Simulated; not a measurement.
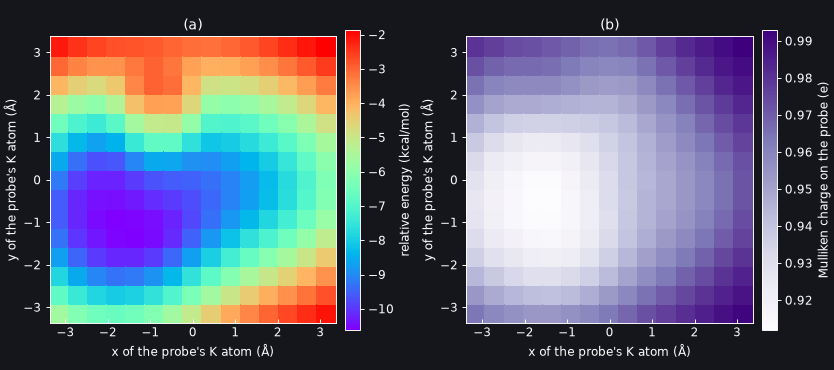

C₃H₄ClF (SMILES CC(Cl)=CF) with the probe K+. The probe is moved over a plane parallel to the molecule's main plane, 3.59 Å above it. First axis: x of the probe's K atom. Second axis: y of the probe's K atom. Nothing is relaxed (molecule and probe rigid). The scan uses a 15 × 15 grid. Points are written as (first, second). All energies are given in kcal/mol relative to molecule and probe far apart, each relaxed in its own basis (no counterpoise correction). These are results of an electronic-structure code, RKS PBE0-D4/def2-SVP, not measurements.

Panel (a) is the energy; panel (b) is the computed Mulliken charge on the probe, in e.

Drawn: one coloured cell a grid point.

**How does the Mulliken charge on the probe vary over the map, and what is it at the lowest grid point?**

Leaving out the highest fifth of the energies, it runs from 0.91 e at (−1.80 Å, −0.45 Å) [nearest 1 Cl at 3.60 Å and 1 H at 3.70 Å] to 0.98 e at (3.15 Å, 1.80 Å). At the lowest grid point, (−1.35 Å, −1.35 Å) [nearest 1 Cl at 3.68 Å], it is 0.92 e.

Cost: the run behind this (10 atoms in its input) took 49 min of wall time on one thread of Arm Neoverse N1. The command was `dft run input.yaml --threads 1 --pin off --max-ram 2560MiB --backend cpu --events-out ev --progress --plain --runs-dir out`. The host was shared with other jobs. The program was a development build.
